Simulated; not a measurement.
# Si_i (6-fold void) in SiC (F-43m), charge +2, part 2 of 2

One charge state (+2) of a self-interstitial in SiC (F-43m), run in a cell of 54 host atoms with 1 Si put in.

Plane-wave PAW DFT, r2SCAN; relaxation and single points of a defect supercell at fixed charge in a uniform background.

So far: Set-up; Relaxing the atoms, r2SCAN.

### 2. Relaxing the atoms, r2SCAN (continued)

Level of this step: plane-wave PAW DFT, r2SCAN; relaxation of all atoms of a defect supercell at fixed charge in a uniform background.

Step by step:

| step | energy less that of the first step (eV) | largest force component (eV/Å) |
| --- | --- | --- |
| 1 | 0.0000 | 22.2268 |
| 2 | -8.8974 | 8.6930 |
| 3 | -11.5871 | 1.4636 |
| 4 | -12.0967 | 1.2691 |
| 5 | -12.5338 | 0.8874 |
| 6 | -12.9729 | 0.6417 |
| 7 | -13.1341 | 1.0213 |
| 8 | -13.2166 | 0.2533 |
| 9 | -13.1546 | 0.8110 |
| 10 | -13.2346 | 0.1413 |
| 11 | -13.2092 | 0.7409 |
| 12 | -13.2373 | 0.0197 |

Relaxation steps 9, 11 were tried and not accepted.

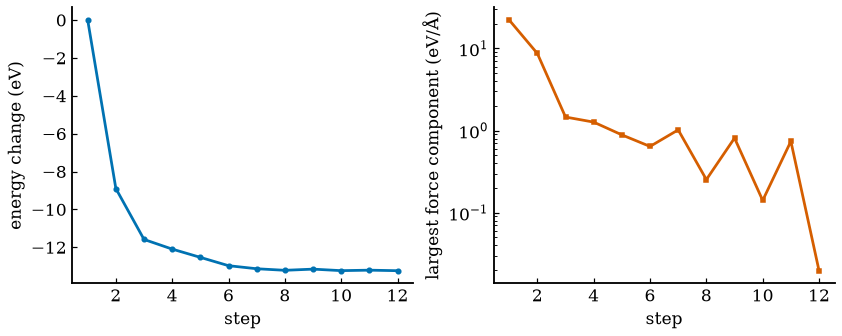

Energy and largest force along the relaxation.

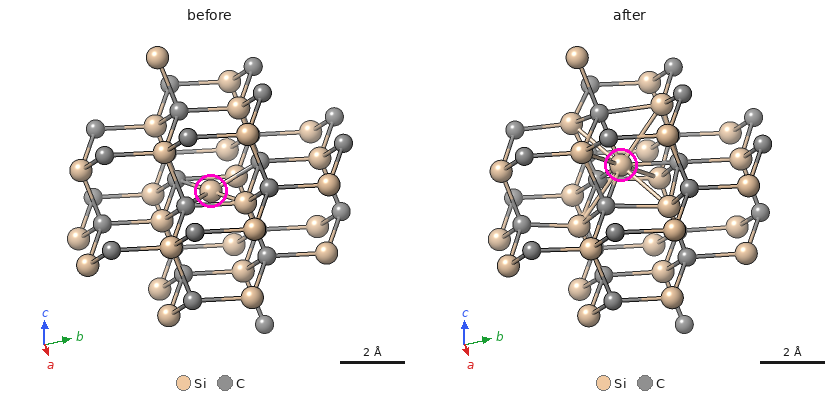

Before and after: the atoms that start within 5 Å of the centre. Si55, which moves most, is ringed if it is among them.

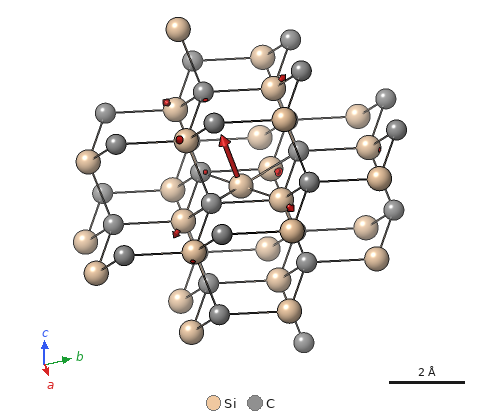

Displacements in the relaxation from the typed sites near the centre, exaggerated, the mean shift taken out; the longest in the cell stands for 0.93 Å.

The atoms that moved most (Å, from the sites as typed, ahead of the random displacement, the mean shift of all atoms taken out):

| atom | dx | dy | dz | length |
| --- | --- | --- | --- | --- |
| Si55 | 0.547 | 0.549 | -0.515 | 0.930 |
| Si11 | -0.004 | -0.196 | 0.015 | 0.197 |
| Si23 | -0.196 | -0.004 | 0.016 | 0.196 |
| Si29 | -0.007 | -0.005 | 0.188 | 0.188 |
| Si1 | -0.007 | -0.007 | -0.180 | 0.180 |
| Si7 | 0.173 | -0.010 | 0.019 | 0.174 |
| Si19 | -0.010 | 0.172 | 0.019 | 0.173 |
| C2 | -0.041 | -0.042 | 0.023 | 0.063 |

The largest force component ends at 0.0197 eV/Å, within the tolerance of 0.02 eV/Å. The energy fell by 13.24 eV, counted from the randomly displaced start.

Neighbours of Si55 at the end:

| atom | distance (Å) |
| --- | --- |
| C2 | 1.839 |
| C24 | 1.841 |
| C12 | 1.841 |
| C6 | 1.852 |
| Si29 | 2.337 |
| Si19 | 2.346 |
| Si7 | 2.349 |
| Si23 | 2.377 |
| Si11 | 2.379 |
| Si1 | 2.387 |

Among the atoms that came to bonding distance: Si1–Si55 2.39 Å (from 2.83); C2–Si55 1.84 Å (from 2.83); Si7–Si55 2.35 Å (from 2.83).

### 3. Single point

This run also reports how far each state near the gap is spread, and the spin density at the nuclei.

File qp2_M2.point/input.yaml:

```yaml
crystal:
  checkpoint: "../qp2_M2.relax.run"
  host: checkpoint
total_charge: 2
basis:
  ecutwfc: 500
  xc_grid: 2
hamiltonian:
  xc: r2scan
kpoints:
  mp_grid: { grid: [2, 2, 2], shift: [0.5, 0.5, 0.5] }
magnetization:
  spin_polarized: true
  initial_magnetization: 2
  spin_locking: { lock_magnetization: hard }
scf:
  occupations: { method: fixed }
  max_iter: 80
output:
  forces: true
  eigenvalues: true
  charged_corrections:
    epsilon: 7.01
    static_epsilon: 10.34
    defect_position: [0.208333, 0.208333, 0.708333]
  eigenstates: { localisation: true }
  populations: true
  efg: {}
checkpoint:
  read: "../qp2_M2.relax.run"
  write: "../qp2_M2.point.run"
  compress: false
  write_wavefunctions: false
  write_every: 100000
```

The run is started by

```sh
dft run input.yaml --threads 4 --pin off --max-ram 7536MiB --backend cpu --events-out ev --progress --plain --runs-dir out
```

Numbers of over 12 decimals in the logs are rounded to 6 here.

What it wrote:

```text
[...]
crystal.checkpoint: the structure is that of <dir>, a `relax` run, at its step 12: its result, under r2scan at a charge of 2 e; 55 atoms read, 0 with a starting moment; crystal.structure_sha256 for this input is
[...]
Crystal: 55 atoms, lattice volume = 558.130 Å³
Basis set: ecut = 500 eV, 14163 PW (Γ), exchange–correlation on 144×144×144 points (8 copies of the dense FFT grid, shifted against one another)
Bands: 165, of which v1, the nominal top of the filled ones, is band 109 counted from 1 (108 counted from 0)
Symmetry: 1 space group operations
[...]
k-points: 4 of 8 (time reversal used)
[...]
Stability of the state it starts from, as read at its close in the collinear treatment: not read, because the mixer in use, unlike msr1, does not test its closes by its own steps (another_mixer); its run was given moments
Starting moments: Σ|m| = 2 μB on 55 of 55 sites; this step starts from the density that it was given
[...]
SCF iter   1: F=—  HF=-24718.805289 eV  |F-HF|=—  |Δ(HF+E_count)|=         —  Δρ=3.04e-7 (↑3.04e-7 ↓2.90e-7)  dr2=1.81e-9  dr2_τ=5.01e-12  dr2_m=6.88e-12  M=2.000 μB ∫|m|=2.040 μB  β_m=1.20  ethr=2.67e-12  ⟨swp⟩=3.5  Hψ=3080  notcnv=0
[...]
SCF iter   2: F=-24718.805289 eV  HF=-24718.805289 eV  |F-HF|=2.55e-10  |Δ(HF+E_count)|=  2.98e-10  Δρ=2.33e-7 (↑2.33e-7 ↓2.26e-7)  dr2=1.14e-9  dr2_τ=2.76e-12  dr2_m=9.33e-13  M=2.000 μB ∫|m|=2.040 μB  ethr=1.00e-12  ⟨swp⟩=2.0  Hψ=1855  notcnv=0
SCF 1 converged in 2 iterations: F = -24718.805289 eV  dr2 = 1.14e-9
[...]
this state was not tested for a lower state beside it, because the mixer in use, unlike msr1, does not test its closes by its own steps (another_mixer; see scf.mixing.algorithm and scf.lower_state_search)
SCF converged after 2 iterations
Magnetization: 2.0000 μB (110.0000 up, 108.0000 down)
Absolute magnetization: 2.0435 μB (∫|ρ↑−ρ↓|, with the PAW one-centre terms)
[...]
Per-site moments (μB) at R_I (Å): [(0.014391, 0.749867), (0.012405, 0.758706), (0.013600, 0.773819), [... 52 left out ...]
Free energy (F): -24718.805289 eV
[...]
Internal energy: -24718.805289 eV  (E = F + TS)
E sigma→0 (E₀):  -24718.805289 eV
Fermi energy:    12.079722 (↑ 12.483806, ↓ 9.493036) eV
[...]
--- Forces (eV/Å), atoms counted from 1 ---
  atom   1  Si    -0.00024084     0.00218911     0.00834255
  atom   2  C     -0.01254466    -0.01193066    -0.00977179
  [... 3 atoms left out ...]
  atom   6  C      0.00136985     0.00296269    -0.01176613
  [... 4 atoms left out ...]
  atom  11  Si    -0.01298896    -0.00066793     0.00297242
  atom  12  C     -0.00020426     0.00445130     0.00497571
  [... 10 atoms left out ...]
  atom  23  Si     0.00081308    -0.01010250     0.00294225
  atom  24  C      0.00269639     0.00150644     0.00270570
  [... 2 atoms left out ...]
  atom  27  Si     0.01054977     0.01082415     0.00848571
  atom  28  C     -0.00472273    -0.00496690     0.00564682
  atom  29  Si    -0.01104126    -0.01058963     0.01835859
  [... 25 atoms left out ...]
  atom  55  Si     0.00347167    -0.00555755     0.00931558
  max |Σ_I F_I| component: 4.60e-3 eV/Å
--- PAW observables at the nuclei: V_zz in 10²¹ V/m², potentials from the cell's mean, atoms counted from 1 ---
  [... 2 lines on atoms farther from the defect left out ...]
  atom   2  C  V_zz =    -0.223118   η = 0.6369   by run symmetry: allowed
            electrostatic potential = -417.614667 V   contact ρ = 865.305384 e/Å³   contact ρ_s (e/Å³): all electrons +0.586054, valence +0.549211
  [... 6 lines on atoms farther from the defect left out ...]
  atom   6  C  V_zz =    +0.175692   η = 0.2832   by run symmetry: allowed
[...]
atom  11  Si V_zz =    -5.802656   η = 0.4883   by run symmetry: allowed
[...]
atom  12  C  V_zz =    +0.206664   η = 0.9541   by run symmetry: allowed
[...]
atom  23  Si V_zz =    -5.827164   η = 0.4939   by run symmetry: allowed
[...]
atom  24  C  V_zz =    +0.199292   η = 0.9454   by run symmetry: allowed
[...]
atom  27  Si V_zz =    -0.542130   η = 0.1641   by run symmetry: allowed
[...]
atom  28  C  V_zz =    +0.209039   η = 0.9867   by run symmetry: allowed
[...]
atom  29  Si V_zz =    -6.165267   η = 0.6670   by run symmetry: allowed
[...]
atom  55  Si V_zz =    -0.546273   η = 0.6979   by run symmetry: allowed
[...]
--- Charged-cell corrections in eV (Makov–Payne, q = +2.000 e, ε = 7.010 of the electrons, 10.340 with the ions) ---
[...]
E_corr1          = +1.441202  (monopole, q²α_M/2εL)
  F Makov-Payne    = n/a  (the rows are of the electrons' constant alone; dft place-levels tells what screens the charge)
[...]
--- Band table (eV; the first three rows and the last of 8) ---
[...]
[... further k-points left out ...]
--- Löwdin populations: 55 sites ---
  site symbol       q [e]    m [muB]
     0     Si      2.8612     0.0707
     1      C      4.9702     0.0362
  [... 3 atoms left out ...]
     5      C      4.9908     0.0546
  [... 4 atoms left out ...]
    10     Si      2.8591     0.0685
    11      C      4.9616     0.0263
  [... 10 atoms left out ...]
    22     Si      2.8588     0.0679
    23      C      4.9593     0.0236
  [... 2 atoms left out ...]
    26     Si      2.8569     0.0257
    27      C      5.0188     0.0168
    28     Si      2.8563     0.0580
  [... 25 atoms left out ...]
    54     Si      2.8163     0.1807
  spilling = 0.012242 (of n_electrons = 218.000000)
```

Elapsed: 44 s, on 4 threads of Arm Neoverse V2, shared host; peak memory 2.7 GiB; 2.8 min of CPU time.

From eigenstates.tsv, first k-point; energies on the run's zero. The participation number counts the atoms that a state is spread over, of 55; bands count from 0.

| spin | band | energy (eV) | occupation | participation | largest share on | share |
| --- | --- | --- | --- | --- | --- | --- |
| down | 102 | 8.800 | 1.00 | 36.0 | C4 | 0.04 |
| down | 103 | 8.883 | 1.00 | 29.8 | C52 | 0.09 |
| down | 104 | 8.954 | 1.00 | 38.6 | C52 | 0.06 |
| down | 105 | 8.954 | 1.00 | 38.4 | C52 | 0.06 |
| down | 106 | 9.491 | 1.00 | 33.2 | C34 | 0.06 |
| down | 107 | 9.493 | 1.00 | 33.2 | C50 | 0.07 |
| down | 108 | 12.216 | 0.00 | 34.5 | Si55 | 0.07 |
| down | 109 | 12.284 | 0.00 | 44.8 | Si55 | 0.04 |
| down | 110 | 12.289 | 0.00 | 45.1 | Si55 | 0.04 |
| down | 111 | 12.825 | 0.00 | 36.5 | Si55 | 0.08 |
| down | 112 | 13.069 | 0.00 | 44.3 | Si41 | 0.04 |
| up | 104 | 8.931 | 1.00 | 38.3 | C52 | 0.06 |
| up | 105 | 8.934 | 1.00 | 38.5 | C52 | 0.06 |
| up | 106 | 9.469 | 1.00 | 32.9 | C50 | 0.07 |
| up | 107 | 9.471 | 1.00 | 33.1 | C34 | 0.06 |
| up | 108 | 11.821 | 1.00 | 31.3 | Si55 | 0.09 |
| up | 109 | 12.038 | 1.00 | 41.6 | Si55 | 0.05 |
| up | 110 | 12.098 | 0.00 | 43.5 | Si55 | 0.05 |
| up | 111 | 12.579 | 0.00 | 31.2 | Si55 | 0.09 |
| up | 112 | 12.884 | 0.00 | 43.1 | Si3 | 0.05 |
| up | 113 | 12.906 | 0.00 | 42.8 | Si41 | 0.04 |
| up | 114 | 13.269 | 0.00 | 43.8 | Si5 | 0.05 |

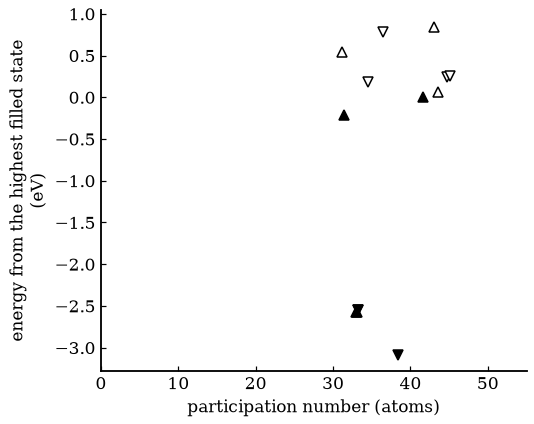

States next to the filling edge at the first k-point: energy against spread. Filled marks are occupied, open marks empty; triangles up and down are the spins.

Under r2SCAN at the first k-point of a 2×2×2 shifted mesh, the highest filled state is spin up, spread over 42 of 55 atoms, and the lowest empty one, 0.06 eV above it, is spin up, spread over 44 of 55 atoms.

Valence electrons by atom (Löwdin), nearest atoms first, with the excess over far atoms of the same element, which can also hold differences between inequivalent host sites (the log counts sites from 0):

| atom | distance from the centre (Å) | electrons | excess |
| --- | --- | --- | --- |
| Si55 | 0.94 | 2.816 | -0.052 |
| C6 | 1.75 | 4.991 | -0.020 |
| C24 | 1.77 | 4.959 | -0.052 |
| C12 | 1.77 | 4.962 | -0.050 |
| Si29 | 1.97 | 2.856 | -0.012 |
| Si23 | 1.98 | 2.859 | -0.009 |
| Si11 | 1.98 | 2.859 | -0.009 |
| C2 | 2.78 | 4.970 | -0.041 |

The largest moments in the atoms' spheres: Si55 0.04, C6 0.02, Si5 0.02, Si1 0.01, Si41 0.01, Si17 0.01 μB.

Isotropic hyperfine couplings from the contact spin densities (Fermi contact term with core polarisation, no dipolar part), the largest:

| atom | isotope | distance from the centre (Å) | contact spin density (e/Å³) | A (MHz) |
| --- | --- | --- | --- | --- |
| Si55 | 29Si | 0.94 | 1.55 | -102.1 |
| C6 | 13C | 1.75 | 0.825 | 68.7 |
| C2 | 13C | 2.78 | 0.586 | 48.8 |
| C12 | 13C | 1.77 | 0.473 | 39.4 |
| C24 | 13C | 1.77 | 0.440 | 36.6 |
| Si5 | 29Si | 3.62 | 0.521 | -34.3 |
| Si1 | 29Si | 3.01 | 0.375 | -24.7 |
| Si3 | 29Si | 4.75 | 0.333 | -21.9 |
| Si17 | 29Si | 3.62 | 0.332 | -21.9 |
| Si11 | 29Si | 1.98 | 0.331 | -21.8 |

### 4. What came out

| Quantity | Value |
| --- | --- |
| charge | +2 |
| total moment | 2.00 μB, locked in the input |
| energy over the lowest state of this charge, uncorrected | 0.72 eV |
| energy gained in the first finished relaxation of this state as set up | 13.24 eV, from the start as set up |
| largest displacement from the places given at the start | 0.93 Å |
| neighbours of Si55 | C 1.84, C 1.84, C 1.84, C 1.85, Si 2.34, Si 2.35, Si 2.35, Si 2.38, Si 2.38, Si 2.39 Å |
| highest filled state at the first k-point | spin up, spread over 42 of 55 atoms |
| lowest empty state at the first k-point | 0.06 eV above it, spin up, spread over 44 of 55 atoms |

At charge +2 the cell relaxes by 13.24 eV from its start (a figure that depends in part on that start) in its first finished relaxation; after the last one (r2SCAN) atoms stand up to 0.93 Å from the places given at the start; at the first k-point the highest filled state is spread over 42 of 55 atoms and the lowest empty one lies 0.06 eV above it. Another run of this charge, with another spin or start, lies 0.72 eV lower under r2SCAN at a 2×2×2 shifted mesh, so this is not the ground state. The energy fell by 13.237 eV from the randomly displaced start; against the sites as typed, Si55 ends farthest off, by 0.93 Å, once the mean shift is taken out. Si55 ends 0.94 Å from where it was put, so the defect's name tells the start alone. Under r2SCAN the spin or a carrier reads as spread out; as far as it is, those hyperfine couplings shrink as the cell grows and aren't those of a centre alone. Limits: r2SCAN makes the gap too small and tends to spread out bound carriers.

[Logs are printed without paths, hosts, clocks, repeated set-up lines and the standing remarks that a program may print on its own settings, such as how far it seeks lower states.]

[Hosts, paths, dates, database ids (printed as entryN), source tags and the programs' standing remarks are cut or masked in the printed files.]

[A defect's name tells the site on which it was built; relaxed atoms can leave that site.]

[For some hosts the program warned that the k-mesh of the response run may be too coarse for force constants and the static dielectric constant; such warnings are not shown here.]
